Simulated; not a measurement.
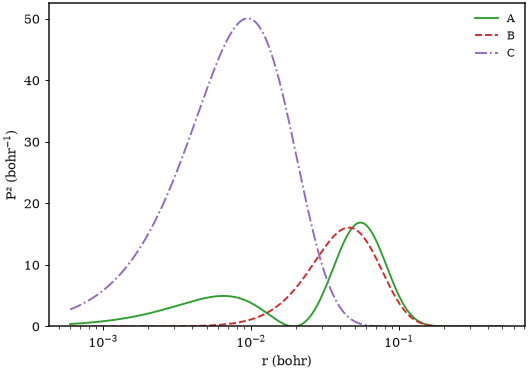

System: the Po⁷²⁺ ion, configuration [Ne] 3s2. Theory: scalar-relativistic Kohn-Sham, SCAN, spin-polarised, spherical densities, finite nucleus (computed with the in-house radial solver).

The plot shows the radial probability densities P² of 2s, 1s and 2p.

> Which curve belongs to which orbital?

A is 2s; B is 2p; C is 1s. 1s: outer maximum at 0.00948 bohr, ⟨r⟩ = 0.0155 bohr, 0 nodes, eigenvalue −100.1 keV; 2p: outer maximum at 0.0458 bohr, ⟨r⟩ = 0.0587 bohr, 0 nodes, eigenvalue −20.82 keV; 2s: outer maximum at 0.0549 bohr, ⟨r⟩ = 0.0645 bohr, 1 node, eigenvalue −23.26 keV.

Run time: the run behind this took 0.12 s of wall time on one thread (processor not recorded).
